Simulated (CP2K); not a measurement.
# CH2AlN (SMILES N#[C][AlH2]): UPBE0-D3(0)/TZV2P-MOLOPT-SCAN-GTH (core potential, admm exchange PBEX, admm type ADMM2, ngrids 4)

Aim: the vertical singlet–triplet gap of CH2AlN at UPBE0-D3(0)/TZV2P-MOLOPT-SCAN-GTH (core potential, admm exchange PBEX, admm type ADMM2, ngrids 4), from 2 runs. 

The results are computed with CP2K 2026.2.

## 1. Starting point

CH2AlN: 5 atoms, total charge 0, spin state singlet. SMILES: `N#[C][AlH2]`. Geometry: relaxed at PBE0-D4/def2-TZVP.

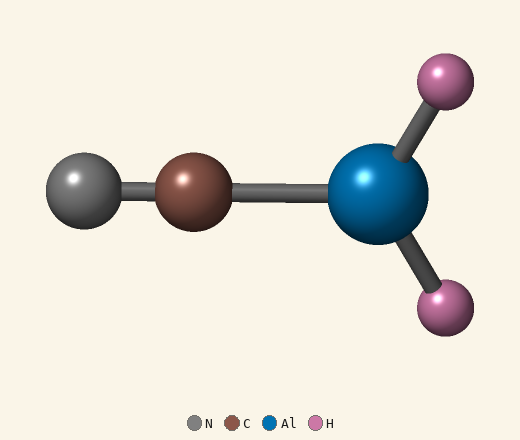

The structure, seen from a chosen angle (nitrogen grey, carbon brown, aluminium blue, hydrogen pink).

## 2. Energy and gradient at UPBE0-D3(0)/TZV2P-MOLOPT-SCAN-GTH (core potential, admm exchange PBEX, admm type ADMM2, ngrids 4)

Contents of mol.inp:

```
&GLOBAL
  PROJECT_NAME mol
  RUN_TYPE ENERGY_FORCE
  PRINT_LEVEL MEDIUM
&END GLOBAL

&FORCE_EVAL
  METHOD QS
  &DFT
    BASIS_SET_FILE_NAME BASIS_MOLOPT_UZH
    BASIS_SET_FILE_NAME BASIS_ADMM
    POTENTIAL_FILE_NAME GTH_POTENTIALS
    CHARGE 0
    MULTIPLICITY 1
    UKS T
    &QS
      METHOD GAPW
      EPS_DEFAULT 1.0E-10
    &END QS
    &MGRID
      CUTOFF 280
      REL_CUTOFF 60
      NGRIDS 4
    &END MGRID
    &POISSON
      PERIODIC NONE
      POISSON_SOLVER MULTIPOLE
    &END POISSON
    &SCF
      SCF_GUESS ATOMIC
      EPS_SCF 1.0E-07
      MAX_SCF 60
      ADDED_MOS 3
      &DIAGONALIZATION
        ALGORITHM STANDARD
      &END DIAGONALIZATION
      &MIXING
        METHOD DIRECT_P_MIXING
        ALPHA 0.4
      &END MIXING
    &END SCF
    &XC
      &XC_FUNCTIONAL
        &PBE
          SCALE_X 0.75
          SCALE_C 1.0
        &END PBE
      &END XC_FUNCTIONAL
      &HF
        FRACTION 0.25
        &SCREENING
          EPS_SCHWARZ 1.0E-09
          SCREEN_ON_INITIAL_P F
        &END SCREENING
        &INTERACTION_POTENTIAL
          POTENTIAL_TYPE COULOMB
        &END INTERACTION_POTENTIAL
        &MEMORY
          MAX_MEMORY 1050
        &END MEMORY
      &END HF
      &VDW_POTENTIAL
        POTENTIAL_TYPE PAIR_POTENTIAL
        &PAIR_POTENTIAL
          TYPE DFTD3
          PARAMETER_FILE_NAME dftd3.dat
          REFERENCE_FUNCTIONAL PBE0
          R_CUTOFF 15
        &END PAIR_POTENTIAL
      &END VDW_POTENTIAL
    &END XC
    &AUXILIARY_DENSITY_MATRIX_METHOD
      ADMM_TYPE ADMM2
      EXCH_CORRECTION_FUNC PBEX
    &END AUXILIARY_DENSITY_MATRIX_METHOD
    &PRINT
      &MOMENTS
        PERIODIC F
        REFERENCE COM
        MAX_MOMENT 1
      &END MOMENTS
      &MO ON
        ENERGIES T
        OCCUPATION_NUMBERS T
        NDIGITS 6
        &EACH
          QS_SCF 0
        &END EACH
        ADD_LAST NUMERIC
      &END MO
      &HIRSHFELD OFF
      &END HIRSHFELD
    &END PRINT
  &END DFT
  &SUBSYS
    &CELL
      ABC [angstrom] 10 10.2 9.5
      PERIODIC NONE
    &END CELL
    &COORD
      SCALED T
      N    0.65060000   0.34072549   0.63233684
      C    0.58379000   0.40425490   0.56050526
      Al   0.47165000   0.51092157   0.43983158
      H    0.34940000   0.44102941   0.36766316
      H    0.51140000   0.65927451   0.42320000
    &END COORD
    &KIND N
      BASIS_SET ORB TZV2P-MOLOPT-SCAN-GTH-q5
      BASIS_SET AUX_FIT cFIT3
      POTENTIAL GTH-BLYP-q5
    &END KIND
    &KIND C
      BASIS_SET ORB TZV2P-MOLOPT-SCAN-GTH-q4
      BASIS_SET AUX_FIT cFIT3
      POTENTIAL GTH-BLYP-q4
    &END KIND
    &KIND Al
      BASIS_SET ORB TZV2P-MOLOPT-SCAN-GTH-q3
      BASIS_SET AUX_FIT cFIT3
      POTENTIAL GTH-BLYP-q3
    &END KIND
    &KIND H
      BASIS_SET ORB TZV2P-MOLOPT-SCAN-GTH-q1
      BASIS_SET AUX_FIT cFIT3
      POTENTIAL GTH-BLYP-q1
    &END KIND
  &END SUBSYS
  &PRINT
    &FORCES ON
    &END FORCES
  &END PRINT
&END FORCE_EVAL
```

The run is started by

```sh
OMP_NUM_THREADS=1 cp2k.psmp mol.inp > mol.out
```

Output:

```text
CP2K| version string:                                       CP2K version 2026.2
[...]
 GLOBAL| Method name                                                        CP2K
[...]
 GLOBAL| Run type                                                   ENERGY_FORCE
[...]
 DFT| Spin unrestricted (spin-polarized) Kohn-Sham calculation               UKS
 DFT| Multiplicity                                                             1
[...]
 DFT| Charge                                                                   0
[...]
 FUNCTIONAL| PBE:
[...]
 QS| Method:                                                                GAPW
[...]
 QS| Density cutoff [a.u.]:                                                140.0
[...]
 QS| Relative density cutoff [a.u.]:                                        30.0
[...]
                             - Atoms:                                          5
[...]
                             - Spherical basis functions:                    115
[...]
 Number of electrons:                                                          7
[...]
     1 P_Mix/Diag. 0.40E+00    2.6     1.50231647       -16.7924343326 -1.68E+01
[...]
    16 DIIS/Diag.  0.27E-07    2.3     0.00000003       -18.8005115937 -4.65E-13
  *** SCF run converged in    16 steps ***
[...]
  Overlap energy of the core charge distribution:               0.00000689214571
  Self energy of the core charge distribution:                -46.74523719751583
  Core Hamiltonian energy:                                     13.29780516823112
  Hartree energy:                                              32.08797056888456
  Exchange-correlation energy:                                 -4.27260677543003
  Hartree-Fock Exchange energy:                                -1.25870176287830
  Dispersion energy:                                           -0.00072667417834
[...]
  Ideal and single determinant S**2 :                    0.000000      -0.000000
[...]
  Dipole moment [Debye]
    X= -0.2058858E+01 Y=  0.1995311E+01 Z= -0.2117911E+01  Total=      3.5645070
  Decoupling Energy:                                               0.0004931284
 ENERGY| Total FORCE_EVAL ( QS ) energy [hartree]            -18.800511593748780
 FORCES| Atomic forces [hartree/bohr]
 FORCES|   Atom     x               y               z               |f|
 FORCES|      1  1.69426429E-03 -1.66715262E-03  1.62104825E-03   2.87710388E-03
 FORCES|      2 -2.14944763E-03  2.07702858E-03 -2.20578676E-03   3.71479045E-03
 FORCES|      3 -1.02672930E-03  1.00010255E-03 -1.08624420E-03   1.79841725E-03
 FORCES|      4  1.79375291E-03  6.85260735E-04  1.13643754E-03   2.23128260E-03
 FORCES|      5 -2.89081988E-04 -2.11146666E-03  4.38841417E-04   2.17587721E-03
 FORCES| Sum     2.27582823E-05 -1.62274119E-05 -9.57037607E-05
 FORCES| Total atomic force                                       9.97019464E-05
[...]
```

Run time: 41 s. Hardware: 1 thread of Arm Neoverse V1, shared host; peak memory 0.84 GiB.

## 3. The triplet, same level

Contents of mol.inp:

```
&GLOBAL
   PROJECT_NAME mol
   RUN_TYPE ENERGY_FORCE
   PRINT_LEVEL MEDIUM
&END GLOBAL
&FORCE_EVAL
   METHOD QUICKSTEP
   &DFT
      BASIS_SET_FILE_NAME BASIS_MOLOPT_UZH
      BASIS_SET_FILE_NAME BASIS_ADMM
      POTENTIAL_FILE_NAME GTH_POTENTIALS
      CHARGE 0
      MULTIPLICITY 3
      UKS T
      &QS
         METHOD GAPW
         EPS_DEFAULT 1.0E-10
      &END QS
      &MGRID
         CUTOFF 280
         REL_CUTOFF 60
         NGRIDS 4
      &END MGRID
      # cluster boundary conditions
      &POISSON
         PERIODIC NONE
         POISSON_SOLVER MULTIPOLE
      &END POISSON
      &SCF
         SCF_GUESS ATOMIC
         EPS_SCF 1.0E-07
         MAX_SCF 60
         ADDED_MOS 3
         &DIAGONALIZATION
            ALGORITHM STANDARD
         &END DIAGONALIZATION
         &MIXING
            METHOD DIRECT_P_MIXING
            ALPHA 0.4
         &END MIXING
      &END SCF
      &XC
         &XC_FUNCTIONAL
            &PBE
               SCALE_X 0.75
               SCALE_C 1.0
            &END PBE
         &END XC_FUNCTIONAL
         &HF
            FRACTION 0.25
            &SCREENING
               EPS_SCHWARZ 1.0E-09
               SCREEN_ON_INITIAL_P F
            &END SCREENING
            &INTERACTION_POTENTIAL
               POTENTIAL_TYPE COULOMB
            &END INTERACTION_POTENTIAL
            &MEMORY
               MAX_MEMORY 1050
            &END MEMORY
         &END HF
         &VDW_POTENTIAL
            POTENTIAL_TYPE PAIR_POTENTIAL
            &PAIR_POTENTIAL
               TYPE DFTD3
               PARAMETER_FILE_NAME dftd3.dat
               REFERENCE_FUNCTIONAL PBE0
               R_CUTOFF 15
            &END PAIR_POTENTIAL
         &END VDW_POTENTIAL
      &END XC
      &AUXILIARY_DENSITY_MATRIX_METHOD
         ADMM_TYPE ADMM2
         EXCH_CORRECTION_FUNC PBEX
      &END AUXILIARY_DENSITY_MATRIX_METHOD
      # extra output
      &PRINT
         &MOMENTS
            PERIODIC F
            REFERENCE COM
            MAX_MOMENT 1
         &END MOMENTS
         &MO ON
            ENERGIES T
            OCCUPATION_NUMBERS T
            NDIGITS 6
            &EACH
               QS_SCF 0
            &END EACH
            ADD_LAST NUMERIC
         &END MO
         &HIRSHFELD OFF
         &END HIRSHFELD
      &END PRINT
   &END DFT
   &SUBSYS
      # vacuum box
      &CELL
         ABC [angstrom] 10 10.2 9.5
         PERIODIC NONE
      &END CELL
      &COORD
         SCALED T
         N    0.65060000   0.34072549   0.63233684
         C    0.58379000   0.40425490   0.56050526
         Al   0.47165000   0.51092157   0.43983158
         H    0.34940000   0.44102941   0.36766316
         H    0.51140000   0.65927451   0.42320000
      &END COORD
      &KIND N
         BASIS_SET ORB TZV2P-MOLOPT-SCAN-GTH-q5
         BASIS_SET AUX_FIT cFIT3
         POTENTIAL GTH-BLYP-q5
      &END KIND
      &KIND C
         BASIS_SET ORB TZV2P-MOLOPT-SCAN-GTH-q4
         BASIS_SET AUX_FIT cFIT3
         POTENTIAL GTH-BLYP-q4
      &END KIND
      &KIND Al
         BASIS_SET ORB TZV2P-MOLOPT-SCAN-GTH-q3
         BASIS_SET AUX_FIT cFIT3
         POTENTIAL GTH-BLYP-q3
      &END KIND
      &KIND H
         BASIS_SET ORB TZV2P-MOLOPT-SCAN-GTH-q1
         BASIS_SET AUX_FIT cFIT3
         POTENTIAL GTH-BLYP-q1
      &END KIND
   &END SUBSYS
   # extra output
   &PRINT
      &FORCES ON
      &END FORCES
   &END PRINT
&END FORCE_EVAL
```

The run is started by

```sh
OMP_NUM_THREADS=1 cp2k.psmp -i mol.inp -o mol.out
```

Output, shortened:

```text
CP2K| version string:                                       CP2K version 2026.2
[...]
 GLOBAL| Method name                                                        CP2K
[...]
 GLOBAL| Run type                                                   ENERGY_FORCE
[...]
 DFT| Spin unrestricted (spin-polarized) Kohn-Sham calculation               UKS
 DFT| Multiplicity                                                             3
[...]
 DFT| Charge                                                                   0
[...]
 FUNCTIONAL| PBE:
[...]
 QS| Method:                                                                GAPW
[...]
 QS| Density cutoff [a.u.]:                                                140.0
[...]
 QS| Relative density cutoff [a.u.]:                                        30.0
[...]
                             - Atoms:                                          5
[...]
                             - Spherical basis functions:                    115
[...]
 Number of electrons:                                                          8
[...]
     1 P_Mix/Diag. 0.40E+00    2.7     1.99682558       -17.0393711624 -1.70E+01
[...]
    41 DIIS/Diag.  0.72E-07    2.4     0.00000004       -18.6245615819 -1.03E-13
  *** SCF run converged in    41 steps ***
[...]
  Overlap energy of the core charge distribution:               0.00000689214571
  Self energy of the core charge distribution:                -46.74523719751583
  Core Hamiltonian energy:                                     13.27755435010234
  Hartree energy:                                              32.19820368989882
  Exchange-correlation energy:                                 -4.21537450782507
  Hartree-Fock Exchange energy:                                -1.22960377618988
  Dispersion energy:                                           -0.00072667417834
[...]
  Ideal and single determinant S**2 :                    2.000000       2.019508
[...]
  Dipole moment [Debye]
    X= -0.2370812E+01 Y=  0.2299549E+01 Z= -0.2446603E+01  Total=      4.1102970
  Decoupling Energy:                                               0.0006950445
 ENERGY| Total FORCE_EVAL ( QS ) energy [hartree]            -18.624561581935918
[...]
```

Wall time 99 s (1 thread of Arm Neoverse V1, shared host); peak memory 0.84 GiB.

## 4. Summary of results

Level: UPBE0-D3(0)/TZV2P-MOLOPT-SCAN-GTH (core potential, admm exchange PBEX, admm type ADMM2, ngrids 4).

| quantity | value |
| --- | --- |
| singlet: total energy | -18.80051 Eh |
| singlet: dipole moment | 3.56 D |
| singlet: HOMO energy | -9.24 eV |
| singlet: LUMO energy | -2.58 eV |
| singlet: HOMO–LUMO gap | 6.66 eV |
| singlet: dispersion energy | -1.91 kJ/mol |
| singlet: largest force on an atom | 0.191 eV/Å |
| triplet: total energy | -18.62456 Eh |
| triplet: dipole moment | 4.11 D |
| triplet: HOMO energy (highest over α and β) | -4.79 eV |
| triplet: dispersion energy | -1.91 kJ/mol |
| triplet: ⟨S²⟩ | 2.020 |
| triplet: largest force on an atom | 2.891 eV/Å |
| vertical energy of the triplet above the singlet | 4.788 eV |

At this shape the triplet lies 4.79 eV (110 kcal/mol) above the singlet.
